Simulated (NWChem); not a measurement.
**Energy and gradient calculation of C3H4F2**

- system: C3H4F2
- method: MP2/def2-SVP, RHF (NWChem 7.3.0)

The geometry comes from this level: PBE0-D4/def2-TZVP.

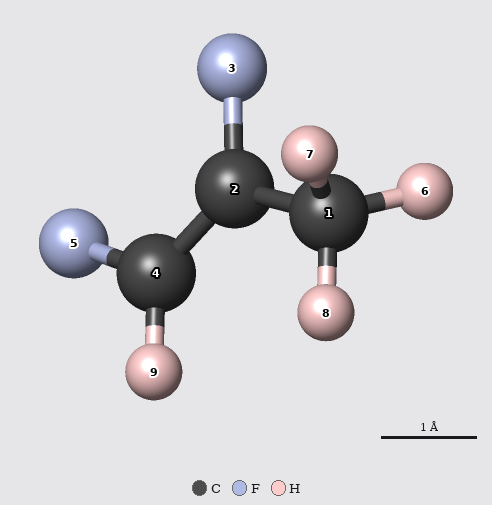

**Figure 1.** The structure as given in the input (ball-and-stick view, seen at a tilt; atoms are numbered from 1 in the order of the input). Bond lengths as drawn: C–C 1.32 to 1.48 Å, C–F 1.33 to 1.34 Å and C–H 1.08 to 1.09 Å.

Input:
```
start c3h4f2
title "C3H4F2"
memory stack 880 mb heap 220 mb global 1100 mb
geometry noautosym nocenter noautoz
  C      0.766000    -0.538500     0.678800
  C      0.118800     0.302000    -0.350000
  F      0.973700     0.962100    -1.142100
  C     -1.184900     0.440400    -0.533100
  F     -1.690600     1.221500    -1.488200
  H      1.405700    -1.291600     0.210700
  H      1.392600     0.072900     1.333800
  H      0.016700    -1.045800     1.286400
  H     -1.924000    -0.065400     0.072700
end
basis spherical bse
  C library def2-SVP
  F library def2-SVP
  H library def2-SVP
end
scf
  thresh 1e-08
  maxiter 80
  print low
end
mp2
  freeze core 5
  tight
end
task mp2 gradient
```

Run as:
```bash
nwchem c3h4f2.nw > c3h4f2.out
```

What the program printed:
```
Northwest Computational Chemistry Package (NWChem) 7.3.0
             --------------------------------------------------------

           Job information
           ---------------

    nwchem branch   = 7.3.0
    use scalapack   = T
    input           = c3h4f2.nw
    prefix          = c3h4f2.
    data base       = ./c3h4f2.db
    status          = startup
    nproc           =        1

           Memory information
           ------------------

    heap     =     28835836 doubles =      220.0 Mbytes
    stack    =    115343361 doubles =      880.0 Mbytes
    global   =    144179200 doubles =     1100.0 Mbytes (distinct from heap & stack)
    total    =    288358397 doubles =     2200.0 Mbytes
    verify   = yes
    hardfail = no

           Directory information
           ---------------------

  0 permanent = .
  0 scratch   = .

                                NWChem Input Module
                                -------------------

                                      C3H4F2
                                      ------

 Scaling coordinates for geometry "geometry" by  1.889725989
 (inverse scale =  0.529177249)

                             Geometry "geometry" -> ""
                             -------------------------

 Output coordinates in angstroms (scale by  1.889725989 to convert to a.u.)

  No.       Tag          Charge          X              Y              Z
 ---- ---------------- ---------- -------------- -------------- --------------
    1 C                    6.0000     0.76600000    -0.53850000     0.67880000
    2 C                    6.0000     0.11880000     0.30200000    -0.35000000
    3 F                    9.0000     0.97370000     0.96210000    -1.14210000
    4 C                    6.0000    -1.18490000     0.44040000    -0.53310000
    5 F                    9.0000    -1.69060000     1.22150000    -1.48820000
    6 H                    1.0000     1.40570000    -1.29160000     0.21070000
    7 H                    1.0000     1.39260000     0.07290000     1.33380000
    8 H                    1.0000     0.01670000    -1.04580000     1.28640000
    9 H                    1.0000    -1.92400000    -0.06540000     0.07270000

      Atomic Mass
      -----------

      C                 12.000000
      F                 18.998400
      H                  1.007825

 Effective nuclear repulsion energy (a.u.)     173.5634678792

            Nuclear Dipole moment (a.u.)
            ----------------------------
        X                 Y               Z
 ---------------- ---------------- ----------------
   -13.9115958101    35.0466692116   -41.5643341462

            XYZ format geometry
            -------------------
     9
 geometry
 C                     0.76600000    -0.53850000     0.67880000
 C                     0.11880000     0.30200000    -0.35000000
 F                     0.97370000     0.96210000    -1.14210000
 C                    -1.18490000     0.44040000    -0.53310000
 F                    -1.69060000     1.22150000    -1.48820000
 H                     1.40570000    -1.29160000     0.21070000
 H                     1.39260000     0.07290000     1.33380000
 H                     0.01670000    -1.04580000     1.28640000
 H                    -1.92400000    -0.06540000     0.07270000

 ==============================================================================
                                internuclear distances
 ------------------------------------------------------------------------------
       center one      |      center two      | atomic units |  angstroms
 ------------------------------------------------------------------------------
    2 C                |   1 C                |     2.79254  |     1.47775
    3 F                |   2 C                |     2.53111  |     1.33941
    4 C                |   2 C                |     2.50152  |     1.32375
    5 F                |   4 C                |     2.51984  |     1.33344
    6 H                |   1 C                |     2.06620  |     1.09339
    7 H                |   1 C                |     2.06617  |     1.09337
    8 H                |   1 C                |     2.05970  |     1.08995
    9 H                |   4 C                |     2.04326  |     1.08125
 ------------------------------------------------------------------------------
                         number of included internuclear distances:          8
 ==============================================================================

 ==============================================================================
                                 internuclear angles
 ------------------------------------------------------------------------------
        center 1       |       center 2       |       center 3       |  degrees
 ------------------------------------------------------------------------------
    2 C                |   1 C                |   6 H                |   110.48
    2 C                |   1 C                |   7 H                |   110.49
    2 C                |   1 C                |   8 H                |   110.59
    6 H                |   1 C                |   7 H                |   107.84
    6 H                |   1 C                |   8 H                |   108.68
    7 H                |   1 C                |   8 H                |   108.68
    1 C                |   2 C                |   3 F                |   114.36
    1 C                |   2 C                |   4 C                |   125.95
    3 F                |   2 C                |   4 C                |   119.69
    2 C                |   4 C                |   5 F                |   122.26
    2 C                |   4 C                |   9 H                |   123.15
    5 F                |   4 C                |   9 H                |   114.59
 ------------------------------------------------------------------------------
                            number of included internuclear angles:         12
 ==============================================================================

                      Basis "ao basis" -> "" (spherical)
                      -----
  [basis functions not shown]

 Summary of "ao basis" -> "" (spherical)
 ------------------------------------------------------------------------------
       Tag                 Description            Shells   Functions and Types
 ---------------- ------------------------------  ------  ---------------------
 C                          def2-SVP                 6       14   3s2p1d
 F                          def2-SVP                 6       14   3s2p1d
 H                          def2-SVP                 3        5   2s1p

                                 NWChem SCF Module
                                 -----------------

                                      C3H4F2

  ao basis        = "ao basis"
  functions       =    90
  atoms           =     9
  closed shells   =    20
  open shells     =     0
  charge          =   0.00
  wavefunction    = RHF
  input vectors   = atomic
  output vectors  = ./c3h4f2.movecs
  use symmetry    = F
  symmetry adapt  = F

 Forming initial guess at       0.0s

 Starting SCF solution at       0.1s

       Final RHF  results
       ------------------

         Total SCF energy =   -314.523086629331
      One-electron energy =   -778.435201265764
      Two-electron energy =    290.348646757221
 Nuclear repulsion energy =    173.563467879212

        Time for solution =      6.3s

                   NWChem MP2 Semi-direct Energy/Gradient Module
                   ---------------------------------------------

                                      C3H4F2

  Basis functions       =     90
  Molecular orbitals    =     90
  Frozen core           =      5
  Frozen virtuals       =      0
  Active alpha occupied =     15
  Active beta occupied  =     15
  Active alpha virtual  =     70
  Active beta virtual   =     70
  Use MO symmetry       = F
  Use skeleton AO sym   = F

  AO/Fock/Back tols     =   1.0D-11  1.0D-11  1.0D-11

 GA uses MA = F    GA memory limited = T

 Available:
  local mem=  1.26D+08
 global mem=  1.44D+08
 local disk=  0.00D+00
   1 passes of  15:        5242880                     344596                  21018485.
   1 passes of  15: M    126140773           G      144136050           F     120897893.

 Semi-direct pass number   1 of   1  for RHF alpha+beta  at        6.4s
 Done moints_semi at        7.5s
 Done maket at        7.6s
 Done pijab at        7.6s
 Done wijab at        7.7s
 Done lai at        7.8s
 Done nonsep at       10.7s
 Done multipass loop at       10.7s

          -------------------------------------------
          SCF energy                -314.523086629331
          Correlation energy          -0.767032436263
          Singlet pairs               -0.471995535560
          Triplet pairs               -0.295036900703
          Total MP2 energy          -315.290119065594
          -------------------------------------------

          ---------------------------------------------------
                    Spin Component Scaled (SCS) MP2
          Same spin pairs                     -0.196691267135
          Same spin scaling factor             0.333333333333
          Opposite spin pairs                 -0.570341169128
          Opposite spin scaling fact.          1.200000000000
          SCS-MP2 correlation energy          -0.749973158665
          Total SCS-MP2 energy              -315.273059787996
          ---------------------------------------------------

 Start laifock at       10.7s
 Done laifock at       11.1s
                                NWChem CPHF Module
                                ------------------

    scftype = RHF
    nclosed =   20
      nopen =    0
  variables =     1400
  tolerance =   1.0D-06
  max. iter =  100

 SCF residual:    3.1111664732766505E-010

            ----- linear solve (tol: 1.0E-06 prod-acc: 4.0E-14) -----

               iter nbas    rnorm     rnorm-scal   ratio     time
               ---- ---- ----------- ----------- --------- -------
                  1    1  5.9701E-02  3.9491E-01    0.0000    11.7
                  2    2  9.9074E-03  6.5535E-02    0.1659    12.0
                  3    3  3.0467E-03  2.0153E-02    0.3075    12.3
                  4    4  7.4847E-04  4.9510E-03    0.2457    12.6
                  5    5  1.9010E-04  1.2575E-03    0.2540    12.9
                  6    6  5.2944E-05  3.5022E-04    0.2785    13.2
                  7    7  2.1263E-05  1.4065E-04    0.4016    13.4
                  8    8  5.6156E-06  3.7146E-05    0.2641    13.7
                  9    9  1.5561E-06  1.0293E-05    0.2771    14.0
                 10   10  4.8321E-07  3.1963E-06    0.3105    14.2
                 11   11  1.2334E-07  8.1585E-07    0.2552    14.4

 CPHF converged to   8.2D-07 in   11 iters

 Start make_tot_dens at       14.4s
 Done make_tot_dens at       14.4s
                Dipole Moments (a.u.)
                --------------
         Nuclear       SCF       SCF+MP2
       ----------- ----------- -----------
 X     -13.911596   -0.011332   -0.012496
 Y      35.046669   -0.818291   -0.677556
 Z     -41.564334    0.994101    0.823088

 MP2 RHF      natural orbital occupation numbers

              1
    1    2.0000
    2    2.0000
    3    2.0000
    4    2.0000
    5    2.0000
    6    1.9899
    7    1.9897
    8    1.9834
    9    1.9801
   10    1.9779
   11    1.9776
   12    1.9761
   13    1.9760
   14    1.9714
   15    1.9693
   16    1.9690
   17    1.9654
   18    1.9617
   19    1.9603
   20    1.9407
   21    0.0499
   22    0.0329
   23    0.0281
   24    0.0216
   25    0.0213
   26    0.0170
   27    0.0168
   28    0.0155
   29    0.0154
   30    0.0138
   31    0.0131
   32    0.0125
   33    0.0118
   34    0.0095
   35    0.0092
   36    0.0089
   37    0.0088
   38    0.0068
   39    0.0065
   40    0.0065
   41    0.0058
   42    0.0053
   43    0.0048
   44    0.0045
   45    0.0044
   46    0.0042
   47    0.0038
   48    0.0037
   49    0.0034
   50    0.0034
   51    0.0033
   52    0.0033
   53    0.0031
   54    0.0030
   55    0.0026
   56    0.0023
   57    0.0019
   58    0.0018
   59    0.0017
   60    0.0017
   61    0.0014
   62    0.0013
   63    0.0012
   64    0.0012
   65    0.0010
   66    0.0010
   67    0.0010
   68    0.0010
   69    0.0010
   70    0.0009
   71    0.0008
   72    0.0007
   73    0.0006
   74    0.0006
   75    0.0005
   76    0.0005
   77    0.0004
   78    0.0004
   79    0.0003
   80    0.0003
   81    0.0003
   82    0.0003
   83    0.0002
   84    0.0002
   85    0.0002
   86    0.0001
   87    0.0001
   88    0.0001
   89    0.0001
   90    0.0000

  MP2 natural orbitals output to ./c3h4f2.mp2nos

                         mp2 ENERGY GRADIENTS

    atom               coordinates                        gradient
                 x          y          z           x          y          z
   1 C       1.447530  -1.017617   1.282746   -0.000004   0.001192  -0.001428
   2 C       0.224499   0.570697  -0.661404   -0.014731   0.000503  -0.000807
   3 F       1.840026   1.818105  -2.158256   -0.003780  -0.002660   0.003193
   4 C      -2.239136   0.832235  -1.007413    0.014950  -0.002254   0.002944
   5 F      -3.194771   2.308300  -2.812290    0.001474  -0.002664   0.003243
   6 H       2.656388  -2.440770   0.398165   -0.002361   0.002710   0.002052
   7 H       2.631632   0.137761   2.520517   -0.002315  -0.002570  -0.002289
   8 H       0.031558  -1.976275   2.430944    0.003020   0.002597  -0.003120
   9 H      -3.635833  -0.123588   0.137383    0.003746   0.003145  -0.003788

                 ----------------------------------------
                 |  Time  |  1-e(secs)   |  2-e(secs)   |
                 ----------------------------------------
                 |  CPU   |       0.00   |       0.92   |
                 ----------------------------------------
                 |  WALL  |       0.00   |       0.92   |
                 ----------------------------------------
 -----------------------
 Task  times  cpu:       15.7s     wall:       15.7s
 Total times  cpu:       15.8s     wall:       15.8s
```

Results in brief:

- outcome: converged
- total energy: −315.290119 hartree
- SCF energy: −314.523087 hartree
- correlation energy: −0.767032 hartree
- basis functions: 90
- largest force: 0.792 eV/Å
- hardware: 1 thread of AMD EPYC (Zen 5), 32 GiB of memory available, shared host
- wall time: 17 s
- peak memory: 0.32 GiB
